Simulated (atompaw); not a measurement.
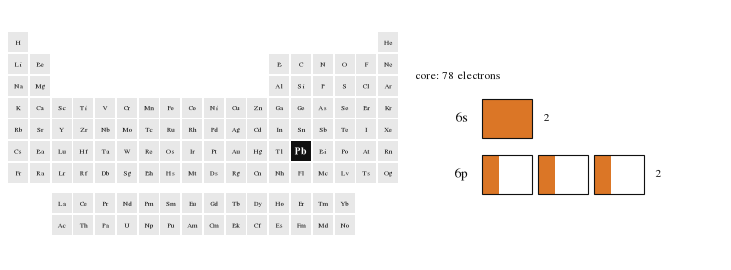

*Left, the place of lead in the periodic table; right, the valence shells of the reference configuration: a box for each of the 2l + 1 orbitals, shaded by the share of the shell that is filled, with the electron count at the right.*

**Pseudopotential generation for Pb**

System: lead (Pb, Z = 82), core [Xe] 4f14 5d10, reference valence 6s2 6p2, valence charge 4.
Method: PAW (atompaw) potential, PBE, scalar-relativistic, made with atompaw 4.2.0.5.

## Input
```
Pb 82
GGA-PBE scalarrelativistic loggrid 2001 logderivrange -3 5 201
6 6 5 4 0 0
6 1 2
0 0 0
c
c
c
c
c
v
c
c
c
c
v
c
c
c
c
1
3.00 2.55 2.25 2.35
y
-0.2
n
y
1.7
n
custom polynom vanderbiltortho sinc
2 0.5 vpsmatchnc
1.95
3.00
3.00
3.00
```

The lines that ask for output files, and the closing END, are left off the end of the input.

Hardware: 1 CPU thread, shared host.

Launched with:
```bash
atompaw < Pb.input > Pb.log
```

## The program's output
```
 Completed calculations for Pb (AE)

 Exchange-correlation type: GGA, Perdew-Burke-Ernzerhof

 Radial integration grid is logarithmic
 r0 =   8.3947254E-05 h =   6.8836748E-03   n =      2001 rmax =   8.0000000E+01

 Scalar relativistic calculation

 AEatom converged in  42 iterations
   nz     =  82.00
   delta  =       3.765476266965E-15

 All Electron Orbital energies:
  n  l      occupancy      energy
  1  0      2.0000000E+00 -6.4780693E+03
  2  0      2.0000000E+00 -1.1586574E+03
  3  0      2.0000000E+00 -2.7813853E+02
  4  0      2.0000000E+00 -6.2973124E+01
  5  0      2.0000000E+00 -1.0595698E+01
  6  0      2.0000000E+00 -8.8494198E-01
  2  1      6.0000000E+00 -9.9364490E+02
  3  1      6.0000000E+00 -2.3083575E+02
  4  1      6.0000000E+00 -4.7475174E+01
  5  1      6.0000000E+00 -6.3087663E+00
  6  1      2.0000000E+00 -2.5707858E-01
  3  2      1.0000000E+01 -1.8264935E+02
  4  2      1.0000000E+01 -2.9553247E+01
  5  2      1.0000000E+01 -1.5564972E+00
  4  3      1.4000000E+01 -9.7673575E+00

 Total energy
   Total                    :   -41763.81682697260112

 ---
 Completed calculations for Pb (SC)

 Exchange-correlation type: GGA, Perdew-Burke-Ernzerhof

 Radial integration grid is logarithmic
 r0 =   8.3947254E-05 h =   6.8836748E-03   n =      2001 rmax =   8.0000000E+01

 Scalar relativistic calculation

 SCatom converged in   2 iterations
   nz     =  82.00
   delta  =       1.766090047719E-17

 Valence Electron Orbital energies:
  n  l      occupancy      energy
   6  0      2.0000000E+00 -8.8494198E-01
   6  1      2.0000000E+00 -2.5707858E-01

 Total energy
   Total                    :   -41763.81682697319775
   Valence                  :     -776.73390906606710

 PAW parameters:
       lmax =            1
         rc =    3.0203438775753910
        irc =         1525
   rc_shape =    2.5603846570752546
    rc_vloc =    2.2619946957977461
    rc_core =    2.3573794111904536
   Vloc: VPS match (norm-conservation) with l= 2;e=   5.0000E-01
   Projector type: polynomial pseudization + Vanderbilt ortho.
   Sinc^2 compensation charge shape zeroed at   2.5604E+00

 Number of basis functions     4
 No.   n  nodes  l      Energy         Cp coeff         Occ
  1    6    5    0   -0.8849420E+00  0.6982514E+00  0.2000000E+01
  2  999    6    0   -0.2000000E+00  0.2358790E-02  0.0000000E+00
  3    6    4    1   -0.2570786E+00 -0.2599012E+02  0.2000000E+01
  4  999    5    1    0.1700000E+01 -0.8426472E+00  0.0000000E+00

 Eigenvalues of overlap operator (in the basis of projectors):
    1       -2.09016252E+03
    2       -1.33703174E+00
    3        1.06837314E-02
    4        5.59689115E+01

The overlap operator has at least one negative eigenvalue!
It might be not positive definite...
Program is stopping.
This probably means that your projectors are too similar
or that your PAW basis is incomplete.
Advice: try to change your input parameters (f.i. : reference energies).
```

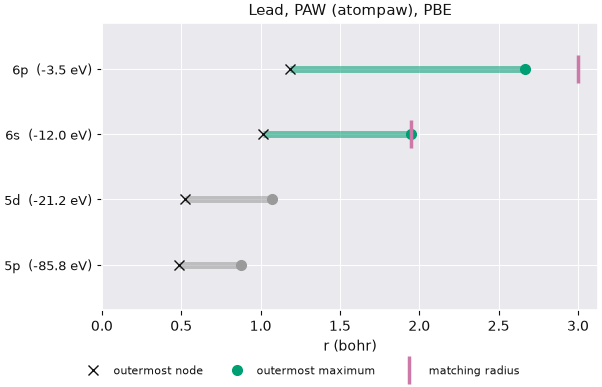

*Outer shells of the all-electron reference atom: each bar runs from the outermost node (or the nucleus) to the outermost maximum of u(r); the tick is the radius chosen for the pseudo-wave. Shells without a tick have no pseudo-wave of their own. Levels, nodes and maxima are from ld1.x, scalar-relativistic.*

- Radii against the shells: 6s: 1.95 bohr, between node and maximum; 6p: 3.00 bohr, outside the maximum.

## What the run reported

- outcome: ended with an error
- wall time: 18 s

## Diagnosis

The generator stopped with the message “atompaw: The overlap operator has at least one negative eigenvalue!”. In words: the overlap operator built from these waves and projectors is not positive definite.
